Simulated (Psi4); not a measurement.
## AlH2O2F: excited-state calculation

AlH2O2F, computed with TDDFT (B3LYP)/6-31G*, RKS (Psi4 1.11).

The geometry was optimised with B3LYP/6-31G*.

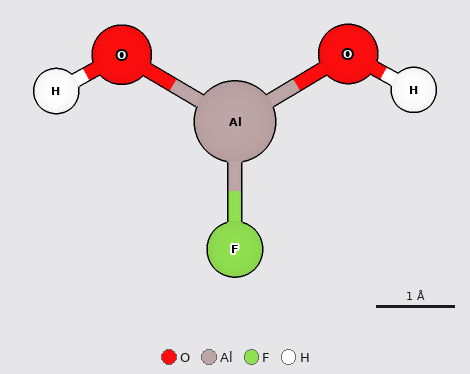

**Figure 1.** The input geometry (ball-and-stick view, seen on its broad side). Sticks mark near contacts.

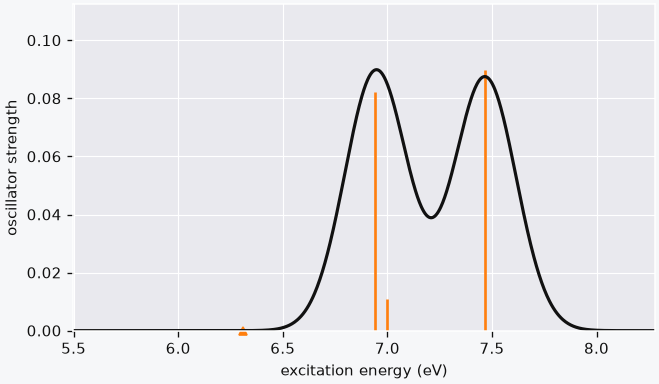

**Figure 2.** Computed excitations as sticks (degenerate states added up, dark ones marked on the axis), with a Gaussian envelope of 0.35 eV full width at half maximum, scaled to the tallest. Of the 4 states the lowest lies at 6.31 eV (f = 0.000); the strongest line is at 7.47 eV, or 166 nm (f = 0.090).

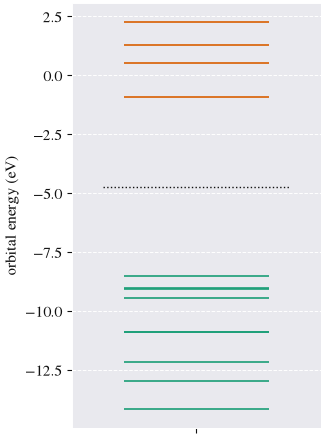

**Figure 3.** Orbital energies near the frontier; the dotted line parts filled from empty levels, and levels within 0.02 eV of each other stand side by side. Highest filled −8.52 eV, lowest empty −0.94 eV, 7.58 eV apart.

The input that produced these results follows, with the program's output.

## Input file (input.inp)
```python
memory 1600 mb

molecule geom {
  0 1
  O
  Al 1 r2
  O 2 r3 1 a3
  F 2 r4 3 a4 1 d4
  H 1 r5 2 a5 4 d5
  H 3 r6 2 a6 4 d6

  r2 = 1.698724
  r3 = 1.698711
  a3 = 118.22686
  r4 = 1.656035
  a4 = 120.85185
  d4 = -179.98563
  r5 = 0.964706
  a5 = 120.06265
  d5 = -0.08405
  r6 = 0.96462
  a6 = 120.04912
  d6 = 0.22829
}

set basis 6-31G*
set reference rks
set save_jk true

from psi4.driver.procrouting.response.scf_response import tdscf_excitations
result, w = energy('b3lyp', return_wfn=True)
states = tdscf_excitations(w, states=4, tda=False)
```

Launch command:
```bash
psi4 -i input.inp -o input.out -n 1
```

## The program's output
```
Psi4 1.11 release

   => Loading Basis Set <=

    Name: 6-31G*
    Role: ORBITAL
    Keyword: BASIS

         ---------------------------------------------------------
                                   SCF
                              RKS Reference
                        1 Threads,   1525 MiB Core
         ---------------------------------------------------------

  ==> Geometry <==

    Molecular point group: c1
    Full point group: C1

    Geometry (in Angstrom), charge = 0, multiplicity = 1:

       Center              X                  Y                   Z               Mass
    ------------   -----------------  -----------------  -----------------  -----------------
         O           -0.000032620721    -0.029417106582    -1.716592622645    15.994914619570
         AL          -0.000032620721    -0.029417106582    -0.017868622645    26.981538530000
         O           -0.000032620721    -1.526120495610     0.785560295675    15.994914619570
         F            0.000323946983     1.391252282474     0.833101577234    18.998403162730
         H           -0.001047867311     0.805514251707    -2.199858866714     1.007825032230
         H           -0.003150070520    -1.556797272106     1.749687341914     1.007825032230

  Running in c1 symmetry.

  Rotational constants: A =      0.21990  B =      0.21431  C =      0.10854 [cm^-1]
  Rotational constants: A =   6592.40680  B =   6424.96696  C =   3253.80545 [MHz]
  Nuclear repulsion =  160.010722950081202

  Charge       = 0
  Multiplicity = 1
  Electrons    = 40
  Nalpha       = 20
  Nbeta        = 20

  ==> Algorithm <==

  SCF Algorithm Type is DF.
  DIIS enabled.
  MOM disabled.
  Fractional occupation disabled.
  Guess Type is SAD.
  Energy threshold   = 1.00e-06
  Density threshold  = 1.00e-06
  Integral threshold = 1.00e-12

  ==> Primary Basis <==

  Basis Set: 6-31G*
    Blend: 6-31G*
    Number of shells: 30
    Number of basis functions: 68
    Number of Cartesian functions: 68
    Spherical Harmonics?: false
    Max angular momentum: 2

  ==> DFT Potential <==

   => LibXC <=

    Version 7.1.2

   => Composite Functional: B3LYP <=

    B3LYP Hyb-GGA Exchange-Correlation Functional

    Deriv               =              1
    GGA                 =           TRUE
    Meta                =          FALSE

    Exchange Hybrid     =           TRUE
    MP2 Hybrid          =          FALSE

   => Exchange Functionals <=

    0.0800   Slater exchange
    0.7200         Becke 88

   => Exact (HF) Exchange <=

    0.2000               HF

   => Correlation Functionals <=

    0.1900   Vosko, Wilk & Nusair (VWN5_RPA)
    0.8100   Lee, Yang & Parr

   => LibXC Density Thresholds  <==

    XC_HYB_GGA_XC_B3LYP:  1.00E-15

   => Molecular Quadrature <=

    Radial Scheme          =       TREUTLER
    Pruning Scheme         =           NONE
    Nuclear Scheme         =       TREUTLER

    Blocking Scheme        =         OCTREE
    BS radius alpha        =              1
    Pruning alpha          =              1
    Radial Points          =             75
    Spherical Points       =            302
    Total Points           =         131176
    Total Blocks           =           1062
    Max Points             =            256
    Max Functions          =             67
    Weights Tolerance      =       1.00E-15

   => Loading Basis Set <=

    Name: (6-31G* AUX)
    Role: JKFIT
    Keyword: DF_BASIS_SCF

  ==> Integral Setup <==

  DFHelper Memory: AOs need 0.017 GiB; user supplied 0.911 GiB.
  SCF_SUBTYPE=INCORE selected. In-core MEM_DF algorithm will be used.
  Using in-core AOs.

  ==> MemDFJK: Density-Fitted J/K Matrices <==

    J tasked:                   Yes
    K tasked:                   Yes
    wK tasked:                   No
    Memory [MiB]:               932
    Algorithm:                 Core
    Schwarz Cutoff:           1E-12
    Mask sparsity (%):       0.9083
    Fitting Condition:        1E-10

   => Auxiliary Basis Set <=

  Basis Set: (6-31G* AUX)
    Blend: CC-PVDZ-JKFIT
    Number of shells: 126
    Number of basis functions: 423
    Number of Cartesian functions: 423
    Spherical Harmonics?: false
    Max angular momentum: 3

  Cached 100.0% of DFT collocation blocks in 0.207 [GiB].

  Minimum eigenvalue in the overlap matrix is 6.3320503905E-03.
  Reciprocal condition number of the overlap matrix is 1.1130536852E-03.
    Using symmetric orthogonalization.

  ==> Pre-Iterations <==

  SCF Guess: Superposition of Atomic Densities via on-the-fly atomic UHF (no occupation information).

   -------------------------
    Irrep   Nso     Nmo
   -------------------------
     A         68      68
   -------------------------
    Total      68      68
   -------------------------

  ==> Iterations <==

                           Total Energy        Delta E     RMS |[F,P]|

   @DF-RKS iter SAD:  -493.16077754448668   -4.93161e+02   0.00000e+00
   @DF-RKS iter   1:  -493.65866406001692   -4.97887e-01   1.60504e-02 ADIIS/DIIS
   @DF-RKS iter   2:  -492.72131894827623    9.37345e-01   2.71854e-02 ADIIS/DIIS
   @DF-RKS iter   3:  -494.08315152709935   -1.36183e+00   2.43184e-03 ADIIS/DIIS
   @DF-RKS iter   4:  -494.08888339689901   -5.73187e-03   1.63640e-03 ADIIS/DIIS
   @DF-RKS iter   5:  -494.09266983270368   -3.78644e-03   1.70409e-04 ADIIS/DIIS
   @DF-RKS iter   6:  -494.09272436708932   -5.45344e-05   4.19644e-05 DIIS
   @DF-RKS iter   7:  -494.09272754236395   -3.17527e-06   4.61728e-06 DIIS
   @DF-RKS iter   8:  -494.09272757630902   -3.39451e-08   7.57774e-07 DIIS
  Energy and wave function converged.

  ==> Post-Iterations <==

   Electrons on quadrature grid:
      Ntotal   =   40.0000230876 ; deviation = 2.309e-05

    Orbital Energies [Eh]
    ---------------------

    Doubly Occupied:

       1A    -56.064026     2A    -24.661410     3A    -19.143228
       4A    -19.143148     5A     -4.154424     6A     -2.711134
       7A     -2.706782     8A     -2.704655     9A     -1.135772
      10A     -0.980462    11A     -0.973022    12A     -0.520449
      13A     -0.477274    14A     -0.446580    15A     -0.400908
      16A     -0.399619    17A     -0.347708    18A     -0.333640
      19A     -0.331424    20A     -0.312992

    Virtual:

      21A     -0.034393    22A      0.019483    23A      0.046935
      24A      0.082926    25A      0.123277    26A      0.186078
      27A      0.191835    28A      0.224688    29A      0.317117
      30A      0.335819    31A      0.528852    32A      0.534325
      33A      0.662152    34A      0.764269    35A      0.827483
      36A      0.884895    37A      0.938496    38A      0.941802
      39A      0.987632    40A      0.989870    41A      1.009640
      42A      1.116790    43A      1.203368    44A      1.250544
      45A      1.290080    46A      1.297543    47A      1.314882
      48A      1.428572    49A      1.652307    50A      1.735593
      51A      1.759714    52A      1.764564    53A      1.833280
      54A      1.845340    55A      1.894319    56A      1.923832
      57A      2.014473    58A      2.047146    59A      2.051254
      60A      2.176300    61A      2.399157    62A      2.410364
      63A      2.497636    64A      2.537344    65A      2.747337
      66A      3.645227    67A      3.735151    68A      4.207325

    Final Occupation by Irrep:
              A
    DOCC [    20 ]
    NA   [    20 ]
    NB   [    20 ]

  @DF-RKS Final Energy:  -494.09272757630902

   => Energetics <=

    Nuclear Repulsion Energy =            160.0107229500812025
    One-Electron Energy =               -1005.0010144961238439
    Two-Electron Energy =                 389.0476444731058336
    DFT Exchange-Correlation Energy =     -38.1500805033722514
    Empirical Dispersion Energy =           0.0000000000000000
    VV10 Nonlocal Energy =                  0.0000000000000000
    Total Energy =                       -494.0927275763090165

Computation Completed

Properties will be evaluated at   0.000000,   0.000000,   0.000000 [a0]

Properties computed using the SCF density matrix

 Multipole Moments:

 ------------------------------------------------------------------------------------
     Multipole            Electronic (a.u.)      Nuclear  (a.u.)        Total (a.u.)
 ------------------------------------------------------------------------------------

 L = 1.  Multiply by 2.5417464519 to convert [e a0] to [Debye]
 Dipole X            :          0.0012613           -0.0042111           -0.0029498
 Dipole Y            :          2.4063189           -1.9969410            0.4093779
 Dipole Z            :          1.4392712           -1.1958339            0.2434373
 Magnitude           :                                                    0.4762989

 ------------------------------------------------------------------------------------

	total time  =          2 seconds =       0.03 minutes

******************************************************************************************
**********                               WARNING                                **********
**********       The names of excited state variables changed between 1.5       **********
**********     and 1.6. For a quick solution, remove the symmetry specifier     **********
**********   from the variable name. For full details, see 'Notes on Psivars'   **********
**********                        in the documentation.                         **********
******************************************************************************************

         ---------------------------------------------------------
                         TDSCF excitation energies
         ---------------------------------------------------------

  ==> Options <==

     Residual threshold  : 1.0000e-04
     Initial guess       : denominators
     Reference           : RHF
     Solver type         : RPA (Hamiltonian)

  ==> Requested Excitations <==

      4 singlet states with A symmetry

  ==> Seeking the lowest 4 singlet states with A symmetry

                        Generalized Hamiltonian Solver

  ==> Options <==

    Max number of iterations        = 60
    Eigenvector tolerance           = 1.0000e-04
    Max number of expansion vectors = 800

  => Iterations <=
                              Max[D[value]]     Max[|R|]   # vectors
  HamiltonianSolver iter   1:   2.77320e-01  9.78358e-02     16
  HamiltonianSolver iter   2:   2.61886e-03  4.56144e-02     24
  HamiltonianSolver iter   3:   2.51617e-04  1.95085e-02     32
  HamiltonianSolver iter   4:   4.09930e-05  5.36610e-03     40
  HamiltonianSolver iter   5:   2.82052e-06  1.94218e-03     48
  HamiltonianSolver iter   6:   2.97316e-07  6.90613e-04     56
  HamiltonianSolver iter   7:   2.73198e-08  2.70777e-04     64
  HamiltonianSolver iter   8:   2.91477e-09  9.62062e-05     66      Converged

******************************************************************************************
**********                               WARNING                                **********
**********  Length-gauge rotatory strengths are **NOT** gauge-origin invariant  **********
******************************************************************************************

                                    Excitation Energy         Total Energy        Oscillator Strength             Rotatory Strength
     #   Sym: GS->ES (Trans)        au              eV              au          au (length)    au (velocity)    au (length)    au (velocity)
    ---- -------------------- --------------- --------------- --------------- --------------- --------------- --------------- ---------------
     1        A->A (1 A)       0.23191         6.31062        -493.86082       0.0000          0.0000          0.0002          0.0003
     2        A->A (1 A)       0.25505         6.94031        -493.83768       0.0821          0.0926         -0.0032         -0.0036
     3        A->A (1 A)       0.25723         6.99953        -493.83550       0.0111          0.0214          0.0032          0.0036
     4        A->A (1 A)       0.27441         7.46695        -493.81832       0.0899          0.1307         -0.0002         -0.0003

Contributing excitations and de-excitations
Only contributions with abs(coeff) > 1.00e-01 will be printed:

Excited State    1 (1 A):   0.23191 au   196.47 nm f = 0.0000
  Sums of squares: Xssq =  1.000319e+00; Yssq =  3.190550e-04; Xssq - Yssq =  1.000000e+00
     20a  ->  21a     0.996384 (99.278%)

Excited State    2 (1 A):   0.25505 au   178.64 nm f = 0.0821
  Sums of squares: Xssq =  1.000800e+00; Yssq =  7.996540e-04; Xssq - Yssq =  1.000000e+00
     19a  ->  21a     0.991169 (98.242%)

Excited State    3 (1 A):   0.25723 au   177.13 nm f = 0.0111
  Sums of squares: Xssq =  1.000723e+00; Yssq =  7.225295e-04; Xssq - Yssq =  1.000000e+00
     18a  ->  21a     0.968778 (93.853%)
     20a  ->  22a     0.230678 ( 5.321%)

Excited State    4 (1 A):   0.27441 au   166.04 nm f = 0.0899
  Sums of squares: Xssq =  1.000986e+00; Yssq =  9.861603e-04; Xssq - Yssq =  1.000000e+00
     17a  ->  21a    -0.965131 (93.148%)
     19a  ->  22a    -0.243452 ( 5.927%)

******************************************************************************************
**********                               WARNING                                **********
**********       The names of excited state variables changed between 1.5       **********
**********     and 1.6. For a quick solution, remove the symmetry specifier     **********
**********   from the variable name. For full details, see 'Notes on Psivars'   **********
**********                        in the documentation.                         **********
******************************************************************************************

    Psi4 run time: 0:00:09.15
```

## Results in brief

| quantity | value |
| --- | --- |
| outcome | converged |
| total energy | −494.092728 hartree |
| basis functions | 68 |
| HOMO | −8.52 eV |
| LUMO | −0.94 eV |
| dipole moment | 1.21 D |
| lowest excitation | 6.31 eV |
| hardware | 1 thread of Intel Xeon (Granite Rapids), 64 GiB of memory available, shared host |
| wall time | 10 s |
| peak memory | 0.44 GiB |
